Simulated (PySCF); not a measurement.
# F₄H₄O₂Sn: NMR shieldings

What do calculations give for the NMR shieldings of F₄H₄O₂Sn (`[OH2]->[Sn](<-[OH2])([F])([F])([F])[F]`)?

Programs: PySCF 2.14.0, with routines of our own; each step states its level. All values are computed. Atoms count from 0.

## Step 1: The starting structure

11 atoms, charge 0, multiplicity 1; geometry from: GFN2-xTB.

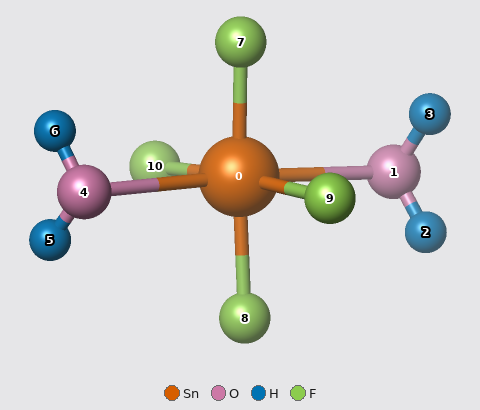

The starting geometry (tin orange, oxygen pink, hydrogen blue, fluorine green); sticks join atoms by distance alone.

## Step 2: Optimising the geometry at PBE0-D3(BJ)/def2-SVP

The job: settings as JSON, then the geometry in Å.

```
{"job": {"xc": "PBE0", "basis": "def2-SVP", "d3": "d3bj", "grid": 1, "maxiter": 30, "shake": 0.03, "kind": "geom"}, "charge": 0, "multiplicity": 1}
Sn     0.054300    -0.071880     0.011070
O     -0.030540     0.034660     2.515150
H     -0.865090     0.513750     2.775660
H      0.849460     0.562330     2.807210
O     -0.000520    -0.073810    -2.557100
H     -0.741180    -0.587870    -2.820100
H      0.849100    -0.497110    -2.800430
F      2.018930     0.048190    -0.037940
F     -1.990440    -0.006070     0.078160
F     -0.037830     1.956690     0.340330
F     -0.008140    -1.964380    -0.281110
```

Launch:

```
$ OMP_NUM_THREADS=1 python heavy_run.py task.json out
```

The driver reads the jobs from task.json and runs them one after another.

The log of the run:

```text
step   0  E = -765.64491822  max force = 0.067933
step   1  E = -765.67797064  max force = 0.015802
step   2  E = -765.68247780  max force = 0.024331
step   3  E = -765.68059388  max force = 0.037330
step   4  E = -765.68478629  max force = 0.005860
step   5  E = -765.68471144  max force = 0.008942
step   6  E = -765.68519487  max force = 0.001141
step   7  E = -765.68504739  max force = 0.002800
step   8  E = -765.68521396  max force = 0.000928
step   9  E = -765.68526253  max force = 0.000474
step  10  E = -765.68531135  max force = 0.000451
step  11  E = -765.68538215  max force = 0.000503
step  12  E = -765.68539149  max force = 0.002619
step  13  E = -765.68549283  max force = 0.000769
step  14  E = -765.68557944  max force = 0.000571
step  15  E = -765.68569912  max force = 0.000860
step  16  E = -765.68574947  max force = 0.003308
step  17  E = -765.68604335  max force = 0.001082
step  18  E = -765.68629327  max force = 0.001924
step  19  E = -765.68672295  max force = 0.002005
step  20  E = -765.68729096  max force = 0.003857
step  21  E = -765.68806733  max force = 0.003405
step  22  E = -765.68880299  max force = 0.006793
step  23  E = -765.68929426  max force = 0.002159
step  24  E = -765.68953197  max force = 0.000883
step  25  E = -765.68966217  max force = 0.001744
step  26  E = -765.68979567  max force = 0.002016
step  27  E = -765.68983329  max force = 0.000947
step  28  E = -765.68987129  max force = 0.001128
step  29  E = -765.68990788  max force = 0.001333
step  30  E = -765.69001824  max force = 0.001861
optimisation not converged
```

It took 4.7 min on 1 thread of Arm Neoverse V1, shared host; peak memory 0.49 GiB.

The steps of the relaxation: (the energy doesn't fall at every step)

```csv
step,energy from step 0 (eV),largest force component (eV/Å)
0,0.0000,3.4933
1,-0.8994,0.8126
2,-1.0220,1.2512
3,-0.9708,1.9196
4,-1.0849,0.3013
5,-1.0828,0.4598
6,-1.0960,0.0587
7,-1.0920,0.1440
8,-1.0965,0.0477
9,-1.0978,0.0244
10,-1.0992,0.0232
11,-1.1011,0.0259
12,-1.1013,0.1347
13,-1.1041,0.0395
14,-1.1064,0.0294
15,-1.1097,0.0442
16,-1.1111,0.1701
17,-1.1191,0.0556
18,-1.1259,0.0989
19,-1.1376,0.1031
20,-1.1530,0.1983
21,-1.1741,0.1751
22,-1.1942,0.3493
23,-1.2075,0.1110
24,-1.2140,0.0454
25,-1.2175,0.0897
26,-1.2212,0.1037
27,-1.2222,0.0487
28,-1.2232,0.0580
29,-1.2242,0.0685
30,-1.2272,0.0957
```

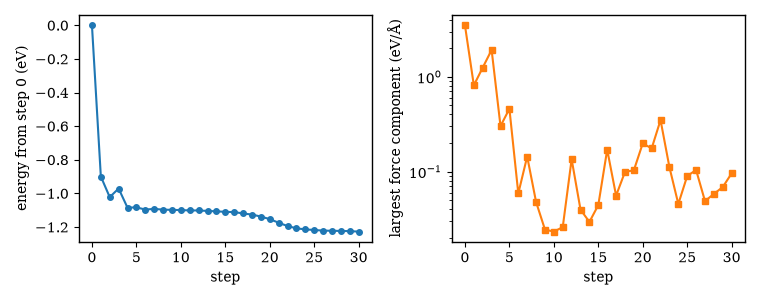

Energy and force, step by step.

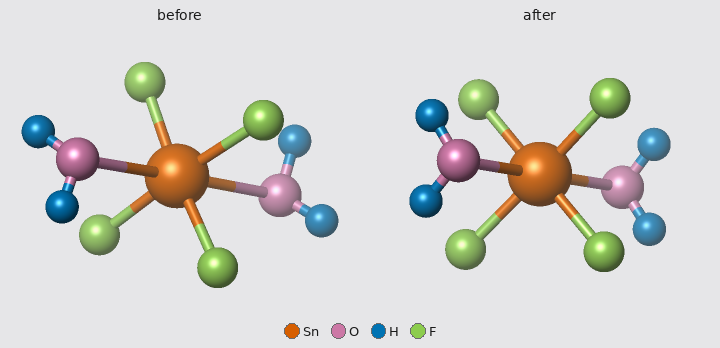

The geometry before (left) and after (right).

Distances of close pairs at the start and the end, largest changes first:

```
   bond  before (Å)  after (Å)  change (Å)
 Sn0–O4       2.569      2.231      -0.338
 Sn0–O1       2.508      2.244      -0.263
 Sn0–F9       2.057      1.944      -0.114
 Sn0–F8       2.047      1.949      -0.097
  O1–H3       1.067      0.973      -0.094
  O4–H5       0.939      0.978      +0.039
Sn0–F10       1.916      1.952      +0.036
 Sn0–F7       1.969      1.942      -0.027
```

The end geometry stands in the next job.

The optimisation stopped before it met its thresholds, so this geometry is not quite a stationary point, and what follows inherits that.

| at the end point | value |
| --- | --- |
| rotational constants (GHz, main isotopes) | 1.915, 1.537, 1.416 |
| dipole moment (D) | 0.35 |

## Step 3: NMR shieldings: PBE0/pcSseg-1 Sn:us-x2c-TZVPall-2c, spin–orbit

The job: settings as JSON, then the geometry in Å.

```
{"job": {"kind": "hnmr", "xc": "PBE0", "basis": {"default": "pcSseg-1", "Sn": "us-x2c-TZVPall-2c"}, "rel": "so"}, "charge": 0, "multiplicity": 1}
Sn     0.002219    -0.016114    -0.003951
O      0.131355    -0.088117     2.235638
H     -0.822195     0.006161     2.413559
H      0.507888     0.790619     2.414615
O     -0.128052     0.072868    -2.229185
H     -0.405417    -0.858462    -2.339806
H      0.805179     0.086154    -2.501416
F      1.864468    -0.443227    -0.350298
F     -1.850227     0.330298     0.494722
F      0.458615     1.848026     0.303175
F     -0.484134    -1.851890    -0.454831
```

Level: PBE0/pcSseg-1 Sn:us-x2c-TZVPall-2c GIAO NMR shielding, X2C with spin-orbit coupling, screened-nuclear two-electron part, Gaussian nuclei, gas phase.

The log of the run:

```text
spin-free SCF
coarse grid: 49480 points
cycle   1  E = -6728.1985058105  dE =  1.744e-01  |g| = 1.320e+00  |ddm| = 1.699e+02
cycle   2  E = -6727.8383693918  dE =  3.601e-01  |g| = 2.080e+00  |ddm| = 2.173e+00
cycle   3  E = -6728.4761031346  dE = -6.377e-01  |g| = 1.617e-01  |ddm| = 1.395e+00
cycle   4  E = -6728.4788004404  dE = -2.697e-03  |g| = 8.222e-02  |ddm| = 1.411e-01
cycle   5  E = -6728.4798659898  dE = -1.066e-03  |g| = 1.703e-02  |ddm| = 4.658e-02
cycle   6  E = -6728.4798988778  dE = -3.289e-05  |g| = 2.735e-03  |ddm| = 1.072e-02
cycle   7  E = -6728.4798995461  dE = -6.683e-07  |g| = 4.703e-04  |ddm| = 1.559e-03
final grid: 104368 points
cycle   8  E = -6728.4780364084  dE = -1.043e-06  |g| = 1.404e-03  |ddm| = 1.639e-03
cycle   9  E = -6728.4780361740  dE =  2.344e-07  |g| = 1.499e-03  |ddm| = 1.382e-03
cycle  10  E = -6728.4780364682  dE = -2.942e-07  |g| = 5.468e-04  |ddm| = 1.181e-03
cycle  11  E = -6728.4780365128  dE = -4.463e-08  |g| = 5.406e-05  |ddm| = 3.182e-04
cycle  12  E = -6728.4780365132  dE = -4.165e-10  |g| = 1.032e-05  |ddm| = 4.293e-05
converged SCF energy = -6728.4780365132
two-component SCF
cycle   1  E = -6727.8301131238  dE = -6.728e+03  |FDS-SDF| = 4.462e+01
cycle   2  E = -6729.3047279559  dE = -1.475e+00  |FDS-SDF| = 3.221e-01
cycle   3  E = -6729.3051316855  dE = -4.037e-04  |FDS-SDF| = 8.460e-03
cycle   4  E = -6729.3051345805  dE = -2.895e-06  |FDS-SDF| = 3.828e-03
cycle   5  E = -6729.3051351441  dE = -5.637e-07  |FDS-SDF| = 1.257e-03
cycle   6  E = -6729.3051353145  dE = -1.704e-07  |FDS-SDF| = 4.469e-04
cycle   7  E = -6729.3051353505  dE = -3.604e-08  |FDS-SDF| = 1.128e-04
cycle   8  E = -6729.3051353551  dE = -4.517e-09  |FDS-SDF| = 4.125e-05
converged, E = -6729.3051353551

Field gradients (au) and densities at the nuclei (bohr^-3)
atom        Vxx        Vyy        Vzz        centre      nuclear mean
  0 Sn    -1.5256    -1.6468     3.1724     174452.642     173242.266
  1 O      0.1129     1.2931    -1.4060        282.110        282.109
  2 H     -0.1787    -0.2284     0.4071          0.336          0.336
  3 H     -0.1848    -0.2333     0.4180          0.338          0.338
  4 O      0.1290     1.2823    -1.4113        282.111        282.111
  5 H     -0.1722    -0.2212     0.3934          0.332          0.332
  6 H     -0.1863    -0.2349     0.4212          0.339          0.339
  7 F     -0.5777    -0.9015     1.4792        407.168        407.167
  8 F     -0.5465    -0.9079     1.4544        407.168        407.167
  9 F     -0.5696    -0.8968     1.4664        407.167        407.166
 10 F     -0.5172    -0.9136     1.4308        407.165        407.164
without picture change
  0 Sn                           3.4899                    356086.178

Core orbital energies (eV)
atom   shell        mean    spread
  0 Sn 1s       -29055.631   0.000
  0 Sn 2s        -4410.782   0.000
  0 Sn 3s         -862.468   0.000
  0 Sn 4s         -142.057   0.000
  0 Sn 2p1/2     -4116.937   0.000
  0 Sn 2p3/2     -3886.760   0.038
  0 Sn 3p1/2      -742.915   0.000
  0 Sn 3p3/2      -700.433   0.111
  0 Sn 4p1/2      -101.848   0.000
  0 Sn 4p3/2       -94.193   0.172
  0 Sn 3d3/2      -489.618   0.103
  0 Sn 3d5/2      -481.013   0.133
  0 Sn 4d3/2       -30.930   0.104
  0 Sn 4d5/2       -29.849   0.271

Shielding tensors (ppm)
atom      isotropic    diamagn.    paramagn.     s11        s22        s33       span
  0 Sn     4163.84     4736.25     -572.41    3906.28    4269.51    4315.71     409.43
  1 O       270.36      387.26     -116.90     232.16     275.98     302.95      70.79
  2 H        27.42       29.19       -1.76      18.12      26.05      38.09      19.97
  3 H        27.64       29.08       -1.44      19.05      25.15      38.71      19.66
  4 O       270.01      387.27     -117.26     229.69     276.61     303.71      74.02
  5 H        27.11       29.09       -1.99      17.42      26.38      37.51      20.09
  6 H        27.69       28.97       -1.28      19.36      24.43      39.27      19.91
  7 F       303.46      475.19     -171.73     220.07     258.17     432.14     212.07
  8 F       300.45      475.26     -174.81     219.22     250.83     431.30     212.09
  9 F       304.59      475.23     -170.64     225.31     255.60     432.86     207.55
 10 F       298.56      475.32     -176.76     217.74     248.23     429.71     211.97
```

Run time: 3.4 min. Hardware: 1 thread of Arm Neoverse V1, shared host; peak memory 1.4 GiB.

From this job:

```
                       quantity       value
energy from spin-orbit coupling  -0.8271 Eh
```

## Step 4: NMR shieldings: PBE0/pcSseg-1 Sn:us-x2c-TZVPall-2c, spin-free

Settings changed since step 3:

```diff
@@ -1,2 +1,2 @@
-{"job": {"kind": "hnmr", "xc": "PBE0", "basis": {"default": "pcSseg-1", "Sn": "us-x2c-TZVPall-2c"}, "rel": "so"}, "charge": 0, "multiplicity": 1}
+{"job": {"kind": "hnmr", "xc": "PBE0", "basis": {"default": "pcSseg-1", "Sn": "us-x2c-TZVPall-2c"}, "rel": "sf"}, "charge": 0, "multiplicity": 1}
 Sn     0.002219    -0.016114    -0.003951
```

Method: PBE0/pcSseg-1 Sn:us-x2c-TZVPall-2c GIAO NMR shielding, spin-free X2C, Gaussian nuclei, gas phase.

The log of the run:

```text
spin-free SCF
coarse grid: 49480 points
cycle   1  E = -6728.1985058105  dE =  1.744e-01  |g| = 1.320e+00  |ddm| = 1.699e+02
cycle   2  E = -6727.8383693918  dE =  3.601e-01  |g| = 2.080e+00  |ddm| = 2.173e+00
cycle   3  E = -6728.4761031346  dE = -6.377e-01  |g| = 1.617e-01  |ddm| = 1.395e+00
cycle   4  E = -6728.4788004404  dE = -2.697e-03  |g| = 8.222e-02  |ddm| = 1.411e-01
cycle   5  E = -6728.4798659898  dE = -1.066e-03  |g| = 1.703e-02  |ddm| = 4.658e-02
cycle   6  E = -6728.4798988778  dE = -3.289e-05  |g| = 2.735e-03  |ddm| = 1.072e-02
cycle   7  E = -6728.4798995461  dE = -6.683e-07  |g| = 4.703e-04  |ddm| = 1.559e-03
final grid: 104368 points
cycle   8  E = -6728.4780364084  dE = -1.043e-06  |g| = 1.404e-03  |ddm| = 1.639e-03
cycle   9  E = -6728.4780361740  dE =  2.344e-07  |g| = 1.499e-03  |ddm| = 1.382e-03
cycle  10  E = -6728.4780364682  dE = -2.942e-07  |g| = 5.468e-04  |ddm| = 1.181e-03
cycle  11  E = -6728.4780365128  dE = -4.463e-08  |g| = 5.406e-05  |ddm| = 3.182e-04
cycle  12  E = -6728.4780365132  dE = -4.165e-10  |g| = 1.032e-05  |ddm| = 4.293e-05
converged SCF energy = -6728.4780365132
check of the scalar solution
cycle   1  E = -6728.4780365132  dE = -6.728e+03  |FDS-SDF| = 4.049e+00
cycle   2  E = -6728.4788843924  dE = -8.479e-04  |FDS-SDF| = 2.348e-03
cycle   3  E = -6728.4788843929  dE = -5.148e-10  |FDS-SDF| = 8.124e-05
converged, E = -6728.4788843929

Field gradients (au) and densities at the nuclei (bohr^-3)
atom        Vxx        Vyy        Vzz        centre      nuclear mean
  0 Sn    -1.5228    -1.6438     3.1666     174352.158     173141.783
  1 O      0.1129     1.2932    -1.4061        282.110        282.109
  2 H     -0.1787    -0.2284     0.4071          0.336          0.336
  3 H     -0.1848    -0.2333     0.4180          0.338          0.338
  4 O      0.1290     1.2824    -1.4114        282.111        282.111
  5 H     -0.1722    -0.2212     0.3934          0.332          0.332
  6 H     -0.1863    -0.2349     0.4212          0.339          0.339
  7 F     -0.5768    -0.9006     1.4773        407.167        407.166
  8 F     -0.5455    -0.9070     1.4525        407.167        407.166
  9 F     -0.5686    -0.8959     1.4645        407.166        407.165
 10 F     -0.5162    -0.9127     1.4290        407.164        407.163
without picture change
  0 Sn                           3.4864                    356098.564

Core orbital energies (eV)
atom   shell        mean    spread
  0 Sn 1s       -29057.153   0.000
  0 Sn 2s        -4411.082   0.000
  0 Sn 3s         -862.537   0.000
  0 Sn 4s         -142.070   0.000
  0 Sn 2p        -3960.744   0.056
  0 Sn 3p         -714.116   0.168
  0 Sn 4p          -96.652   0.263
  0 Sn 3d         -484.480   0.149
  0 Sn 4d          -30.283   0.499

Shielding tensors (ppm)
atom      isotropic    diamagn.    paramagn.     s11        s22        s33       span
  0 Sn     3271.38     5133.45    -1862.06    2999.52    3382.40    3432.22     432.70
  1 O       268.78      387.06     -118.28     230.71     274.87     300.76      70.05
  2 H        27.37       29.18       -1.81      18.02      25.99      38.11      20.09
  3 H        27.59       29.08       -1.49      18.97      25.09      38.72      19.75
  4 O       268.43      387.07     -118.64     228.18     275.62     301.48      73.30
  5 H        27.05       29.09       -2.03      17.32      26.32      37.53      20.21
  6 H        27.64       28.97       -1.33      19.28      24.37      39.28      19.99
  7 F       299.88      475.11     -175.23     216.50     254.49     428.64     212.14
  8 F       296.87      475.20     -178.33     215.61     247.13     427.87     212.25
  9 F       301.02      475.16     -174.14     221.75     251.93     429.37     207.61
 10 F       295.00      475.25     -180.26     214.14     244.58     426.28     212.15
```

Run time: 63 s. Hardware: 1 thread of Arm Neoverse V1, shared host; peak memory 1.2 GiB.

## Step 5: Shieldings side by side

| run | Sn0 | F7 | F8 | F9 | F10 | O1 | O4 | time |
| --- | --- | --- | --- | --- | --- | --- | --- | --- |
| step 3, PBE0/pcSseg-1 Sn:us-x2c-TZVPall-2c, spin–orbit | 4163.8 | 303.5 | 300.4 | 304.6 | 298.6 | 270.4 | 270.0 | 3.4 min |
| step 4, PBE0/pcSseg-1 Sn:us-x2c-TZVPall-2c, spin-free | 3271.4 | 299.9 | 296.9 | 301.0 | 295.0 | 268.8 | 268.4 | 63 s |

## Step 6: Results

| quantity | value |
| --- | --- |
| rotational constants (main isotopes) | 1.91, 1.54, 1.42 GHz |
| energy from spin-orbit coupling (step 3, PBE0/pcSseg-1 Sn:us-x2c-TZVPall-2c, spin–orbit) | -0.8271 Eh |
| shieldings (step 3, PBE0/pcSseg-1 Sn:us-x2c-TZVPall-2c, spin–orbit) | Sn0 4163.8, O1 270.4, O4 270.0, F7 303.5, F8 300.4, F9 304.6, F10 298.6 ppm |
| shieldings (step 4, PBE0/pcSseg-1 Sn:us-x2c-TZVPall-2c, spin-free) | Sn0 3271.4, O1 268.8, O4 268.4, F7 299.9, F8 296.9, F9 301.0, F10 295.0 ppm |

The start was shaken at random, so part of the energy gained undoes that. Over 30 steps the energy fell by 1.227 eV; of the close pairs, Sn0–O4 changed most, 2.569 to 2.231 Å. No frequency check was run at this level, so the end point may be a saddle. A contracted two-component basis is stiff near heavy nuclei, so the absolute shieldings of the heavy atoms from it are rough. In step 3, Sn0 has the widest tensor, 409 ppm. Sn0 moves most between the runs, by 892 ppm; the labels say what changes from run to run.
